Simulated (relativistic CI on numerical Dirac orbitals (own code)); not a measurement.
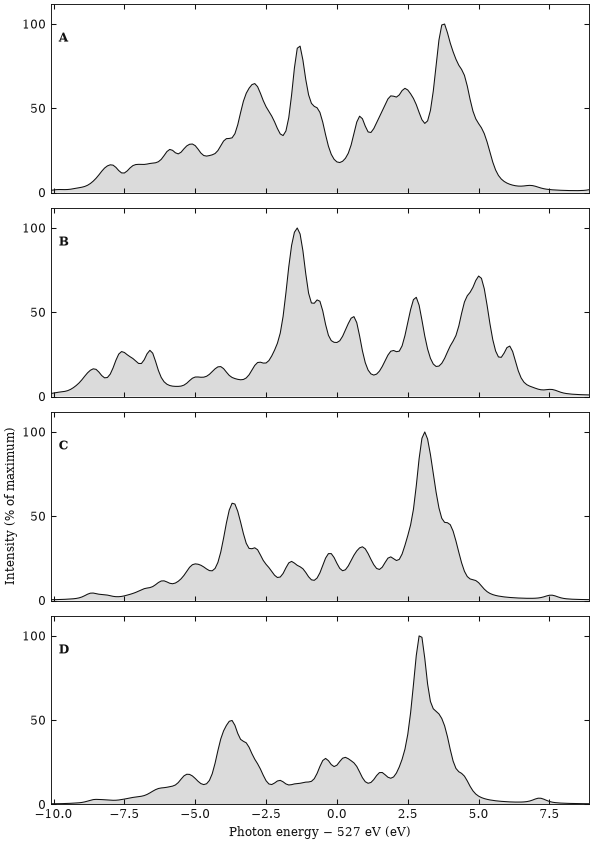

L₂,₃ X-ray absorption of V⁴⁺ (vanadium, Z = 23), [Ar] 3d, in 4 environments. Multiplet model: relativistic Dirac–Coulomb–Breit theory, one configuration a step, Slater integrals scaled by 0.9, 300 K, Voigt broadening (Lorentzian 0.4 eV, Gaussian 0.3 eV full widths), computed with a radial Dirac CI code.

(1) a field of Td symmetry with 10Dq = −7,550 cm⁻¹
(2) a field of Td symmetry with 10Dq = −10,850 cm⁻¹
(3) a field of D3d symmetry with 10Dq = 21,150, Dσ = −930, Dτ = 310 cm⁻¹
(4) a field of D3d symmetry with 10Dq = 38,200, Dσ = 600, Dτ = −160 cm⁻¹

### Match the spectra to the environments.

A is (3), maxima at 519.0 eV (16), 521.1 eV (26), 521.9 eV (29), 524.1 eV (65), 525.7 eV (87), 527.8 eV (45), 528.9 eV (57), 529.4 eV (62) and 530.8 eV (100); B is (4), maxima at 518.4 eV (16), 519.4 eV (27), 520.4 eV (27), 522.9 eV (18), 525.6 eV (100), 526.3 eV (57), 527.6 eV (47), 529.0 eV (27), 529.8 eV (59), 532.0 eV (71) and 533.1 eV (30); C is (2), maxima at 520.9 eV (12), 522.0 eV (22), 523.3 eV (58), 525.4 eV (23), 526.8 eV (28), 527.9 eV (32), 528.9 eV (26) and 530.1 eV (100); D is (1), maxima at 521.7 eV (18), 523.3 eV (50), 525.0 eV (14), 526.6 eV (27), 527.3 eV (28), 528.6 eV (19) and 529.9 eV (100) (heights in % of each maximum). The ground-state spin is S = 0.50 in all.

Caveat: free-ion energies, so absolute edge positions are off by a few eV from solids.
